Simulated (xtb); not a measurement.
## Run report: C3H8AlAs, energy and gradient calculation

- system: C3H8AlAs, SMILES CC#[C][AlH2-][AsH3+]
- method: GFN1-xTB (xtb 6.7.1)

The geometry comes from this level: GFN2-xTB.

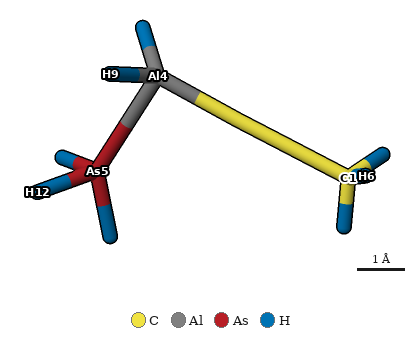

*The structure as given in the input (stick view, seen at a tilt; atoms are numbered from 1 in the order of the input). Sticks mark near contacts.*

The input (struc.xyz):
```
13

C     -1.59524    -1.12051     2.47379
C     -0.83152    -0.24991     1.60434
C     -0.18753     0.47919     0.87123
Al     0.84308     1.68002    -0.26360
As     1.03966    -0.05011    -2.31746
H     -2.48412    -0.60244     2.83486
H     -0.98915    -1.41834     3.32986
H     -1.90472    -2.01544     1.93326
H      0.16202     2.78725    -1.14138
H      2.39705     1.83813    -0.12430
H      0.57253    -1.42980    -2.67223
H      0.58961     0.45384    -3.64803
H      2.38836    -0.35186    -2.88034
```

Hardware: 1 thread of Intel Xeon (Sapphire Rapids), 288 GiB of memory available, shared host.

Command:
```bash
xtb struc.xyz --gfn 1 --grad > struc.out 2> xtb.err
```

Output:
```
* xtb version 6.7.1
   ID    Z sym.   atoms
    1    6 C      1-3
    2   13 Al     4
    3   33 As     5
    4    1 H      6-13

           -------------------------------------------------
          |                Calculation Setup                |
           -------------------------------------------------

          program call               : xtb struc.xyz --gfn 1 --grad
          coordinate file            : struc.xyz
          omp threads                :                     1

           -------------------------------------------------
          |                 G F N 1 - x T B                 |
           -------------------------------------------------

      * Hamiltonian:
        H0-scaling (s, p, d)           1.850000    2.250000    2.000000
        zeta-weighting                 0.000000
      * Dispersion:
        s8                             2.400000
        a1                             0.630000
        a2                             5.000000
        s9                             0.000000
      * Repulsion:
        kExp                           1.500000
        rExp                           1.000000
      * Coulomb:
        alpha                          2.000000
        third order                    atomic
        anisotropic                    false
      * Halogen bond correction:
        rad-scale                      1.300000
        damping                        0.440000

          ...................................................
          :                      SETUP                      :
          :.................................................:
          :  # basis functions                  48          :
          :  # atomic orbitals                  46          :
          :  # shells                           28          :
          :  # electrons                        28          :
          :  # halogen bonds                     0          :
          :  max. iterations                   250          :
          :  Hamiltonian                  GFN1-xTB          :
          :  restarted?                      false          :
          :  GBSA solvation                  false          :
          :  PC potential                    false          :
          :  electronic temp.          300.0000000     K    :
          :  accuracy                    1.0000000          :
          :  -> integral cutoff          0.2500000E+02      :
          :  -> integral neglect         0.1000000E-07      :
          :  -> SCF convergence          0.1000000E-05 Eh   :
          :  -> wf. convergence          0.2000000E-04 e    :
          :  Broyden damping             0.4000000          :
          :  net charge                          0          :
          :  unpaired electrons                  0          :
          ...................................................

 iter      E             dE          RMSdq      gap      omega  full diag
   1    -14.2487563 -0.142488E+02  0.721E+00    5.66       0.0  T
   2    -14.2613308 -0.125745E-01  0.489E+00    3.35       1.0  T
   3    -14.1915317  0.697992E-01  0.363E+00    5.67       1.0  T
   4    -14.4401204 -0.248589E+00  0.569E-01    5.04       1.0  T
   5    -14.4416758 -0.155536E-02  0.140E-01    5.08       1.0  T
   6    -14.4418756 -0.199801E-03  0.406E-02    4.99       1.0  T
   7    -14.4418975 -0.219474E-04  0.151E-02    5.02       1.8  T
   8    -14.4418985 -0.973906E-06  0.331E-03    5.01       8.4  T
   9    -14.4418987 -0.254983E-06  0.630E-04    5.02      44.0  T
  10    -14.4418987 -0.109226E-07  0.269E-05    5.01    1029.5  T
  11    -14.4418987 -0.201794E-11  0.129E-05    5.01    2153.0  T

   *** convergence criteria satisfied after 11 iterations ***

         #    Occupation            Energy/Eh            Energy/eV
      -------------------------------------------------------------
         1        2.0000           -0.7599603             -20.6796
       ...           ...                  ...                  ...
         8        2.0000           -0.5132309             -13.9657
         9        2.0000           -0.5108288             -13.9004
        10        2.0000           -0.4661239             -12.6839
        11        2.0000           -0.4368960             -11.8885
        12        2.0000           -0.4354335             -11.8487
        13        2.0000           -0.4215508             -11.4710
        14        2.0000           -0.4160067             -11.3201 (HOMO)
        15                         -0.2317123              -6.3052 (LUMO)
        16                         -0.2262093              -6.1555
        17                         -0.1906782              -5.1886
        18                         -0.1830548              -4.9812
        19                         -0.1618585              -4.4044
       ...                                ...                  ...
        46                          1.2855665              34.9820
      -------------------------------------------------------------
                  HL-Gap            0.1842944 Eh            5.0149 eV
             Fermi-level           -0.3238595 Eh           -8.8127 eV

 SCC (total)                   0 d,  0 h,  0 min,  0.014 sec
 SCC setup                      ...        0 min,  0.000 sec (  0.704%)
 Dispersion                     ...        0 min,  0.000 sec (  0.336%)
 classical contributions        ...        0 min,  0.000 sec (  0.150%)
 integral evaluation            ...        0 min,  0.003 sec ( 23.395%)
 iterations                     ...        0 min,  0.004 sec ( 29.430%)
 molecular gradient             ...        0 min,  0.006 sec ( 44.652%)
 printout                       ...        0 min,  0.000 sec (  1.252%)

         :::::::::::::::::::::::::::::::::::::::::::::::::::::
         ::                     SUMMARY                     ::
         :::::::::::::::::::::::::::::::::::::::::::::::::::::
         :: total energy             -14.243738054086 Eh    ::
         :: gradient norm              0.027474400864 Eh/a0 ::
         :: HOMO-LUMO gap              5.014907045920 eV    ::
         ::.................................................::
         :: SCC energy               -14.441898741743 Eh    ::
         :: -> electrostatic           0.014689746938 Eh    ::
         :: repulsion energy           0.202546385794 Eh    ::
         :: dispersion energy         -0.004385698137 Eh    ::
         :: halogen bond corr.         0.000000000000 Eh    ::
         :: add. restraining           0.000000000000 Eh    ::
         :: total charge              -0.000000000000 e     ::
         :::::::::::::::::::::::::::::::::::::::::::::::::::::

           -------------------------------------------------
          |                Property Printout                |
           -------------------------------------------------

    * Orbital Energies and Occupations

         #    Occupation            Energy/Eh            Energy/eV
      -------------------------------------------------------------
         1        2.0000           -0.7599603             -20.6796
         2        2.0000           -0.6373649             -17.3436
         3        2.0000           -0.5999382             -16.3252
         4        2.0000           -0.5330935             -14.5062
         5        2.0000           -0.5292236             -14.4009
         6        2.0000           -0.5288795             -14.3915
         7        2.0000           -0.5175020             -14.0819
         8        2.0000           -0.5132309             -13.9657
         9        2.0000           -0.5108288             -13.9004
        10        2.0000           -0.4661239             -12.6839
        11        2.0000           -0.4368960             -11.8885
        12        2.0000           -0.4354335             -11.8487
        13        2.0000           -0.4215508             -11.4710
        14        2.0000           -0.4160067             -11.3201 (HOMO)
        15                         -0.2317123              -6.3052 (LUMO)
        16                         -0.2262093              -6.1555
        17                         -0.1906782              -5.1886
        18                         -0.1830548              -4.9812
        19                         -0.1618585              -4.4044
        20                         -0.1330994              -3.6218
        21                         -0.1166340              -3.1738
        22                         -0.1096542              -2.9838
        23                         -0.1061779              -2.8892
        24                         -0.1008971              -2.7455
        25                         -0.0993432              -2.7033
       ...                                ...                  ...
        46                          1.2855665              34.9820
      -------------------------------------------------------------
                  HL-Gap            0.1842944 Eh            5.0149 eV
             Fermi-level           -0.3238595 Eh           -8.8127 eV

  Mulliken/CM5 charges         n(s)   n(p)   n(d)
     1C    -0.06477 -0.20793   0.992  3.073  0.000
     2C    -0.01094 -0.02149   1.120  2.891  0.000
     3C    -0.20090 -0.17106   1.206  2.995  0.000
     4Al    0.26516  0.06776   1.228  1.265  0.242
     5As    0.11384 -0.06610   1.761  3.004  0.121
     6H     0.04153  0.09355   0.958  0.000  0.000
     7H     0.04107  0.09309   0.959  0.000  0.000
     8H     0.03836  0.09037   0.962  0.000  0.000
     9H    -0.14674 -0.06888   1.147  0.000  0.000
    10H    -0.14661 -0.06868   1.147  0.000  0.000
    11H     0.02313  0.08539   0.977  0.000  0.000
    12H     0.02346  0.08704   0.977  0.000  0.000
    13H     0.02340  0.08693   0.977  0.000  0.000

Wiberg/Mayer (AO) data.
largest (>0.10) Wiberg bond orders for each atom

 ---------------------------------------------------------------------------
     #   Z sym  total        # sym  WBO       # sym  WBO       # sym  WBO
 ---------------------------------------------------------------------------
     1   6 C    3.994 --     2 C    1.053     8 H    0.967     7 H    0.967
                             6 H    0.967
     2   6 C    3.977 --     3 C    2.749     1 C    1.053     4 Al   0.127
     3   6 C    3.896 --     2 C    2.749     4 Al   0.940
     4  13 Al   3.218 --     3 C    0.940    10 H    0.848     9 H    0.848
                             5 As   0.359     2 C    0.127
     5  33 As   3.305 --    12 H    0.962    13 H    0.961    11 H    0.954
                             4 Al   0.359
     6   1 H    1.006 --     1 C    0.967
     7   1 H    1.006 --     1 C    0.967
     8   1 H    1.006 --     1 C    0.967
     9   1 H    0.974 --     4 Al   0.848
    10   1 H    0.974 --     4 Al   0.848
    11   1 H    0.998 --     5 As   0.954
    12   1 H    0.997 --     5 As   0.962
    13   1 H    0.997 --     5 As   0.961
 ---------------------------------------------------------------------------

Topologies differ in total number of bonds
Writing topology from bond orders to xtbtopo.mol

 dipole moment from electron density (au)
     X       Y       Z
  -0.1317  -0.9524  -0.6136  total (Debye):    2.899

           -------------------------------------------------
          | TOTAL ENERGY              -14.243738054086 Eh   |
          | GRADIENT NORM               0.027474400864 Eh/α |
          | HOMO-LUMO GAP               5.014907045920 eV   |
           -------------------------------------------------

------------------------------------------------------------------------
------------------------------------------------------------------------
 total:
 *  cpu-time:     0 d,  0 h,  0 min,  0.023 sec
 * ratio c/w:     1.000 speedup
 SCF:
 *  cpu-time:     0 d,  0 h,  0 min,  0.014 sec
 * ratio c/w:     1.000 speedup
```

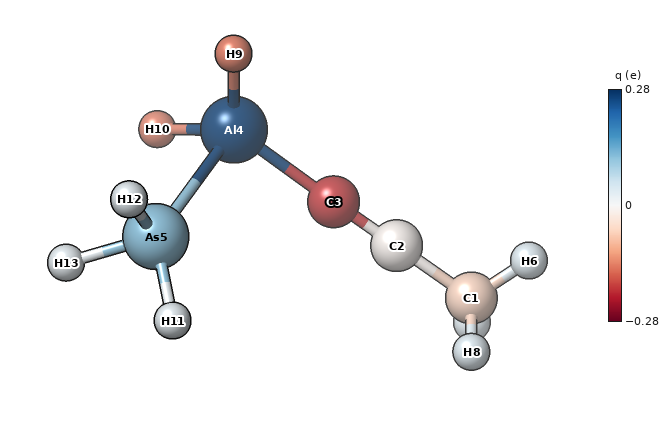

*Mulliken charges, as the colour of each atom (ball-and-stick view, seen at a tilt; atoms are numbered from 1 in the order of the input).*

By element: C −0.20 to −0.01, Al +0.27, As +0.11 and H −0.15 to +0.04 e.

Results in brief:

```csv
quantity,value
outcome,converged
electrons treated,28
total energy,−14.243738 hartree
dispersion energy,−0.004386 hartree
basis functions,48
largest force,0.819 eV/Å
HOMO,−11.32 eV
LUMO,−6.31 eV
dipole moment,2.90 D
peak memory,0.068 GiB
```
